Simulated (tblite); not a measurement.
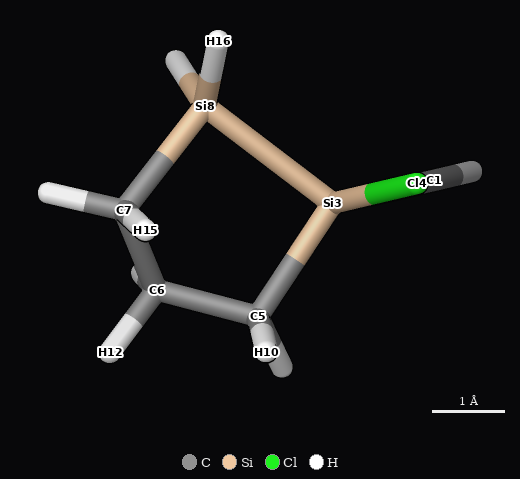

*The input geometry (stick view, seen at a tilt; atoms are numbered from 1 in the order of the input).*

## Geometry relaxation of C$_{5}$H$_{9}$ClSi$_{2}$

The run: geometry relaxation of C$_{5}$H$_{9}$ClSi$_{2}$. Method and program: GFN2-xTB geometry optimisation, gas phase (tblite 0.8.0).

The input
```
{"job": {"kind": "relax", "xc": "GFN2-xTB", "basis": "xTB"}, "charge": 0, "multiplicity": 1}
C      3.467400    -0.346100    -0.634900
C      2.444500    -0.359600    -0.016100
Si     0.957900    -0.405600     0.963000
Cl     1.200500    -0.988600     2.917100
C     -0.465900    -1.315800     0.099900
C     -1.326500    -0.281500    -0.565400
C     -1.768600     0.741900     0.462100
Si    -0.141400     1.563300     1.004100
H      4.380900    -0.323100    -1.200800
H     -1.012200    -1.961300     0.805900
H     -0.046800    -1.951800    -0.715000
H     -2.277300    -0.784100    -0.891500
H     -0.913400     0.193400    -1.448000
H     -2.498500     1.455100     0.097700
H     -2.125600     0.182500     1.374000
H     -0.230500     2.083200     2.374300
H      0.348500     2.510100     0.013100
```

The first line tells a small driver script what to run in tblite; the rest is the geometry in Å.

Launched with:
```bash
OMP_NUM_THREADS=1 python <driver script> task.json out
```

The program's output
```
step      E/eV     max force
  0    -632.18418    2.601
  1    -632.38686    0.965
  2    -632.41648    2.511
  3    -632.48500    0.579
  4    -632.52226    0.543
  5    -632.55325    0.502
  6    -632.57064    0.298
  7    -632.59159    0.348
  8    -632.60866    0.357
  9    -632.62688    0.320
 10    -632.64243    0.254
 11    -632.65255    0.253
 12    -632.65860    0.178
 13    -632.66380    0.155
 14    -632.66817    0.142
 15    -632.67154    0.120
 16    -632.67437    0.140
 17    -632.67744    0.146
 18    -632.68102    0.164
 19    -632.68454    0.140
 20    -632.68747    0.164
 21    -632.68990    0.140
 22    -632.69197    0.115
 23    -632.69377    0.126
 24    -632.69533    0.131
 25    -632.69658    0.099
 26    -632.69751    0.068
 27    -632.69815    0.067
 28    -632.69866    0.070
 29    -632.69916    0.070
 30    -632.69961    0.049
 31    -632.69999    0.047
 32    -632.70033    0.053
 33    -632.70073    0.075
 34    -632.70123    0.077
 35    -632.70174    0.050
 36    -632.70213    0.037
 37    -632.70242    0.039
 38    -632.70274    0.059
 39    -632.70314    0.065
 40    -632.70358    0.054
 41    -632.70399    0.052
 42    -632.70439    0.053
 43    -632.70486    0.061
 44    -632.70545    0.074
 45    -632.70607    0.066
 46    -632.70661    0.063
 47    -632.70709    0.066
 48    -632.70758    0.059
 49    -632.70803    0.058
 50    -632.70832    0.037
 51    -632.70849    0.026
 52    -632.70865    0.033
 53    -632.70888    0.057
 54    -632.70921    0.074
 55    -632.70957    0.067
 56    -632.70986    0.040
 57    -632.71010    0.044
 58    -632.71031    0.045
 59    -632.71055    0.045
 60    -632.71080    0.043
 61    -632.71104    0.035
 62    -632.71123    0.027
 63    -632.71137    0.028
 64    -632.71148    0.028
 65    -632.71158    0.022
 66    -632.71169    0.024
 67    -632.71180    0.021
 68    -632.71193    0.029
 69    -632.71210    0.034
 70    -632.71234    0.037
 71    -632.71264    0.041
 72    -632.71291    0.040
 73    -632.71310    0.031
 74    -632.71326    0.033
 75    -632.71347    0.034
 76    -632.71376    0.047
 77    -632.71412    0.058
 78    -632.71448    0.052
 79    -632.71480    0.043
 80    -632.71507    0.045
 81    -632.71527    0.042
 82    -632.71538    0.023
 83    -632.71544    0.021
 84    -632.71549    0.016
 85    -632.71557    0.022
 86    -632.71563    0.021
 87    -632.71567    0.012
 88    -632.71569    0.010
 89    -632.71570    0.007
```

Trajectory as extended XYZ (Å, eV, eV/Å), 6 of the 90 frames kept, from step=0 to step=89
```
17
Properties=species:S:1:pos:R:3:forces:R:3 step=0 energy=-632.18418
C     3.4674   -0.3461   -0.6349    1.4910   0.0200  -0.9070
C     2.4445   -0.3596   -0.0161    0.9740  -0.3400  -0.4970
Si    0.9579   -0.4056    0.9630   -1.1460   0.0240   1.5160
Cl    1.2005   -0.9886    2.9171    0.1870  -0.2830  -0.1940
C    -0.4659   -1.3158    0.0999    1.1270  -1.1230  -0.8590
C    -1.3265   -0.2815   -0.5654   -2.5420  -0.5490   0.0270
C    -1.7686    0.7419    0.4621    0.5750   0.1620   1.1250
Si   -0.1414    1.5633    1.0041   -0.0520   0.7530   0.4890
H     4.3809   -0.3231   -1.2008   -0.6680   0.0270   0.3860
H    -1.0122   -1.9613    0.8059    0.0070   0.2960  -0.4340
H    -0.0468   -1.9518   -0.7150   -0.3460  -0.0040   0.6210
H    -2.2773   -0.7841   -0.8915    0.6350   0.1350  -0.1730
H    -0.9134    0.1934   -1.4480    0.4080  -0.0580   0.0200
H    -2.4985    1.4551    0.0977   -0.2800  -0.2530   0.0320
H    -2.1256    0.1825    1.3740   -0.2000   0.6540  -0.9630
H    -0.2305    2.0832    2.3743   -0.0850   0.2710  -0.1590
H     0.3485    2.5101    0.0131   -0.0850   0.2680  -0.0280
17
Properties=species:S:1:pos:R:3:forces:R:3 step=18 energy=-632.68102
C     3.5392   -0.3911   -0.6509   -0.0340   0.0260   0.0020
C     2.5368   -0.4694    0.0078   -0.0440   0.0480  -0.0010
Si    0.9784   -0.3913    1.0018   -0.0830   0.0460   0.0430
Cl    1.3559   -1.2633    2.8123    0.0500  -0.0530   0.0000
C    -0.4247   -1.3382    0.0871   -0.0790   0.0670  -0.0130
C    -1.3901   -0.3198   -0.5271    0.0860   0.1120   0.0310
C    -1.7724    0.7672    0.4809    0.0380   0.0780  -0.0030
Si   -0.1619    1.6289    1.0697   -0.0880   0.0690  -0.0340
H     4.4100   -0.3304   -1.2319    0.1410  -0.0500  -0.0670
H    -0.9730   -1.9688    0.7881    0.0000  -0.0320   0.0300
H    -0.0523   -1.9872   -0.7016    0.0610  -0.0980  -0.0220
H    -2.2897   -0.8227   -0.8956    0.0610  -0.0110   0.0030
H    -0.9005    0.1616   -1.3793   -0.0560  -0.0710  -0.0600
H    -2.4907    1.4538    0.0308    0.0320  -0.0170   0.0260
H    -2.2699    0.2952    1.3295   -0.0640   0.0330   0.0320
H    -0.3501    2.3457    2.3344   -0.0290  -0.0560   0.0260
H     0.2482    2.6419    0.0837    0.0090  -0.0910   0.0090
17
Properties=species:S:1:pos:R:3:forces:R:3 step=36 energy=-632.70213
C     3.5435   -0.3944   -0.6581   -0.0120   0.0050  -0.0130
C     2.5251   -0.3880   -0.0184   -0.0150  -0.0170  -0.0110
Si    0.9825   -0.3613    1.0116   -0.0180  -0.0040   0.0040
Cl    1.4763   -1.3418    2.7405    0.0030   0.0170   0.0060
C    -0.4195   -1.3221    0.1099   -0.0300   0.0120  -0.0160
C    -1.3904   -0.3203   -0.5205    0.0040   0.0200  -0.0220
C    -1.7894    0.7874    0.4598    0.0130   0.0050  -0.0160
Si   -0.1978    1.6341    1.1029    0.0270  -0.0160  -0.0020
H     4.4284   -0.4053   -1.2271    0.0180   0.0020  -0.0060
H    -0.9646   -1.9428    0.8241    0.0160  -0.0090   0.0110
H    -0.0395   -1.9896   -0.6634    0.0010  -0.0280   0.0140
H    -2.2846   -0.8408   -0.8769    0.0090  -0.0230   0.0270
H    -0.9183    0.1350   -1.3951    0.0310   0.0070  -0.0090
H    -2.4736    1.4783   -0.0330    0.0050   0.0090   0.0200
H    -2.3370    0.3428    1.2944   -0.0100   0.0170  -0.0170
H    -0.4268    2.3275    2.3722   -0.0170  -0.0090   0.0040
H     0.2787    2.6134    0.1168   -0.0230   0.0130   0.0240
17
Properties=species:S:1:pos:R:3:forces:R:3 step=53 energy=-632.70888
C     3.5351   -0.4053   -0.6990    0.0000   0.0040  -0.0080
C     2.5072   -0.3961   -0.0748   -0.0070   0.0040   0.0220
Si    0.9921   -0.3568    0.9943   -0.0190   0.0270   0.0460
Cl    1.5600   -1.2855    2.7306   -0.0140  -0.0090  -0.0100
C    -0.4286   -1.3285    0.1389   -0.0150   0.0000  -0.0110
C    -1.3775   -0.3309   -0.5307    0.0070   0.0100   0.0010
C    -1.7790    0.8019    0.4197   -0.0160   0.0010  -0.0200
Si   -0.2076    1.6252    1.1380    0.0180  -0.0220  -0.0160
H     4.4283   -0.4213   -1.2542    0.0130   0.0000  -0.0340
H    -0.9836   -1.9078    0.8796    0.0020   0.0040   0.0170
H    -0.0661   -2.0375   -0.6046    0.0110  -0.0270  -0.0110
H    -2.2729   -0.8528   -0.8833    0.0200   0.0050   0.0060
H    -0.8864    0.0971   -1.4094    0.0110  -0.0040   0.0160
H    -2.4179    1.5098   -0.1072   -0.0160   0.0110  -0.0130
H    -2.3811    0.3868    1.2309   -0.0040  -0.0060   0.0010
H    -0.5026    2.2369    2.4367    0.0160  -0.0050   0.0060
H     0.2738    2.6770    0.2342   -0.0070   0.0060   0.0060
17
Properties=species:S:1:pos:R:3:forces:R:3 step=71 energy=-632.71264
C     3.4968   -0.3997   -0.7414   -0.0020   0.0070  -0.0140
C     2.4973   -0.3878   -0.0727   -0.0020  -0.0010   0.0130
Si    0.9976   -0.3519    1.0176   -0.0290   0.0000   0.0290
Cl    1.5573   -1.2967    2.7464    0.0100   0.0070  -0.0050
C    -0.4236   -1.3287    0.1712   -0.0210   0.0100  -0.0110
C    -1.3456   -0.3351   -0.5402    0.0020   0.0000   0.0030
C    -1.7716    0.8093    0.3881   -0.0040  -0.0230  -0.0220
Si   -0.2151    1.6206    1.1588   -0.0130  -0.0160  -0.0200
H     4.3650   -0.4160   -1.3352    0.0130   0.0000  -0.0160
H    -1.0009   -1.8662    0.9275    0.0180  -0.0160  -0.0200
H    -0.0630   -2.0716   -0.5411   -0.0210   0.0050   0.0120
H    -2.2308   -0.8600   -0.9142    0.0130   0.0300   0.0110
H    -0.8268    0.0819   -1.4087    0.0120  -0.0130   0.0270
H    -2.3840    1.5198   -0.1685    0.0150  -0.0070   0.0130
H    -2.4100    0.4026    1.1765    0.0200   0.0150  -0.0070
H    -0.5109    2.1831    2.4793   -0.0190   0.0090   0.0020
H     0.2613    2.7082    0.2961    0.0080  -0.0070   0.0030
17
Properties=species:S:1:pos:R:3:forces:R:3 step=89 energy=-632.71570
C     3.4220   -0.3834   -0.7940   -0.0040   0.0040  -0.0040
C     2.4655   -0.3807   -0.0647   -0.0030  -0.0020   0.0020
Si    0.9926   -0.3624    1.0649   -0.0050   0.0000   0.0020
Cl    1.5883   -1.3027    2.7807    0.0030  -0.0020   0.0000
C    -0.4230   -1.3386    0.2079   -0.0010  -0.0010   0.0000
C    -1.3010   -0.3380   -0.5460    0.0000  -0.0020   0.0000
C    -1.7512    0.8144    0.3579    0.0010  -0.0010  -0.0020
Si   -0.2212    1.6108    1.1906    0.0020  -0.0010   0.0000
H     4.2569   -0.3925   -1.4349    0.0020   0.0030   0.0040
H    -1.0288   -1.8549    0.9560   -0.0010  -0.0010  -0.0010
H    -0.0594   -2.1002   -0.4823    0.0020   0.0030   0.0020
H    -2.1757   -0.8497   -0.9586   -0.0010   0.0040   0.0040
H    -0.7348    0.0679   -1.3890    0.0000  -0.0050  -0.0010
H    -2.3299    1.5312   -0.2246   -0.0010  -0.0010  -0.0030
H    -2.4258    0.4208    1.1216    0.0000   0.0000  -0.0020
H    -0.5818    2.1702    2.4969    0.0060   0.0010   0.0010
H     0.3004    2.7000    0.3569    0.0010   0.0020   0.0000
```

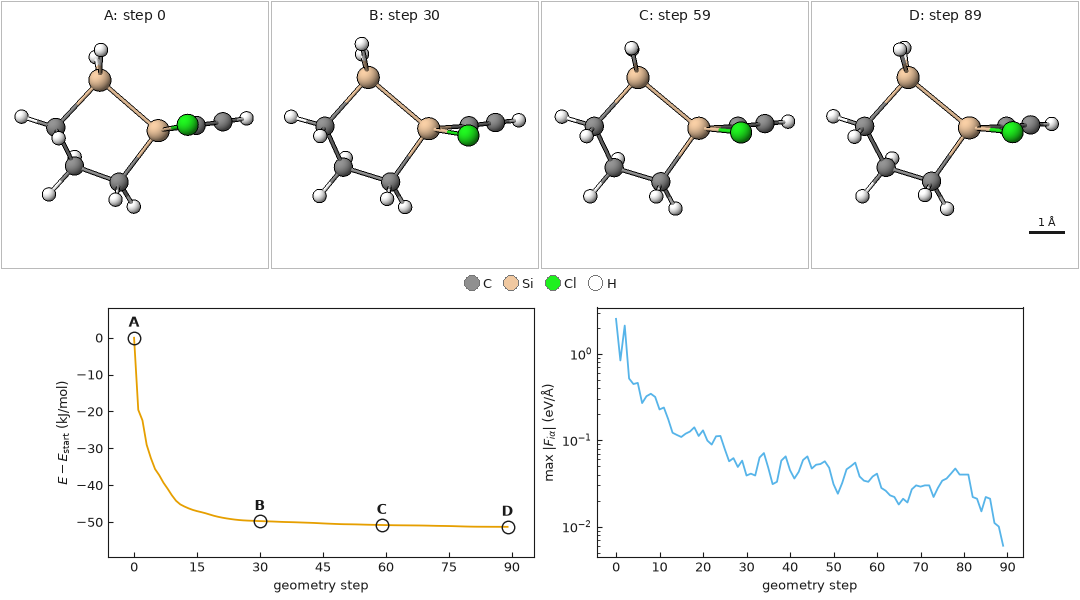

*Frames of the relaxation (ball-and-stick view, seen at a tilt) above the curves, on which the letters mark them (steps are counted from 0).*

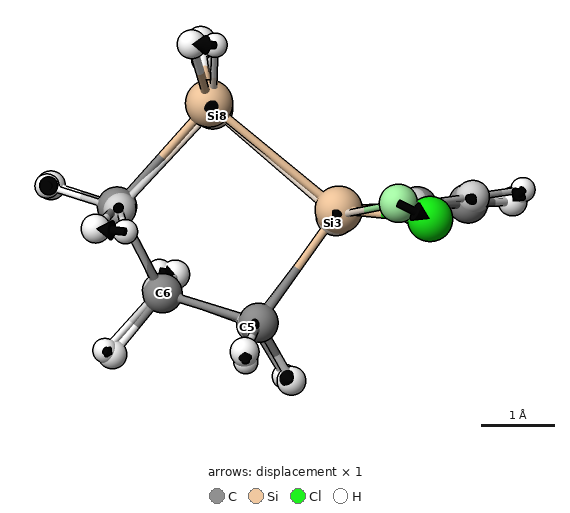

*Start (faint) and end (solid) with the displacements as black arrows, at true length (ball-and-stick view, seen at a tilt). The two geometries are laid on each other by the best rigid fit.*

Over 89 geometry steps the energy falls by 51.3 kJ/mol. Largest force component: 2.5 eV/Å at the start, 0.006 eV/Å at the end. The largest move after the best rigid fit is that of Cl4, 0.52 Å. By element the largest moves are Cl 0.52 Å, H 0.46 Å, Si 0.21 Å, C 0.17 Å. Distances before and after: C2–Si3 1.781 → 1.856 Å, Si3–Si8 2.255 → 2.320 Å, C7–H15 1.128 → 1.092 Å, C5–C6 1.501 → 1.530 Å. Among the angles that change: Cl4–Si3–Si8 106.7° → 119.9°, C2–Si3–Cl4 115.6° → 106.0°, Si3–Si8–H16 110.8° → 120.1°. (Atoms are counted from 1 in the order of the input.)

Summary

```csv
quantity,value
outcome,converged
total energy,−632.7157 eV
hardware,"1 CPU thread, shared host"
wall time,0.71 s
peak memory,0.18 GiB
```

Hardware: one thread of Arm Neoverse V2. The machine was shared with other jobs.
